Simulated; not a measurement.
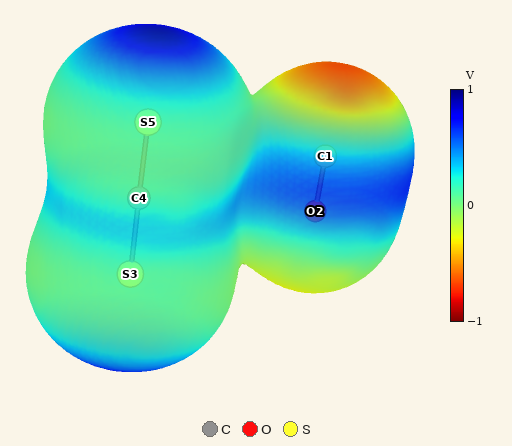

CO···CS$_{2}$ (SMILES [C-]#[O+].S=C=S). The electrostatic potential painted on the density surface at 0.002 e/bohr³, seen at a tilt; red is negative and blue positive.

Geometry: PBE0-D4/def2-TZVP.

Level of theory: RKS PBE0-D4/def2-TZVPPD.

```tsv
atom	x (Å)	y (Å)	z (Å)
C	-0.3257	0.4797	-2.2225
O	0.2399	-0.4809	-2.0815
S	0.8151	-1.3295	1.5273
C	0.0287	0.0004	1.4393
S	-0.7579	1.3304	1.3375
```

> Which sites attract a positive test charge, and which a negative one?

A positive charge is drawn to the negative regions and a negative charge to the positive ones. The most negative region (about −0.7 V, or −16 kcal/mol for a unit charge) lies over C1, the most positive (about +0.9 V, or +21 kcal/mol for a unit charge) over S3 and S5.

Timing: the PBE0-D4/def2-TZVPPD run behind this (5 atoms in its input) took 1.6 s of wall time on 4 threads of Intel Xeon Platinum 8488C. The host was shared, and the program was a development build.
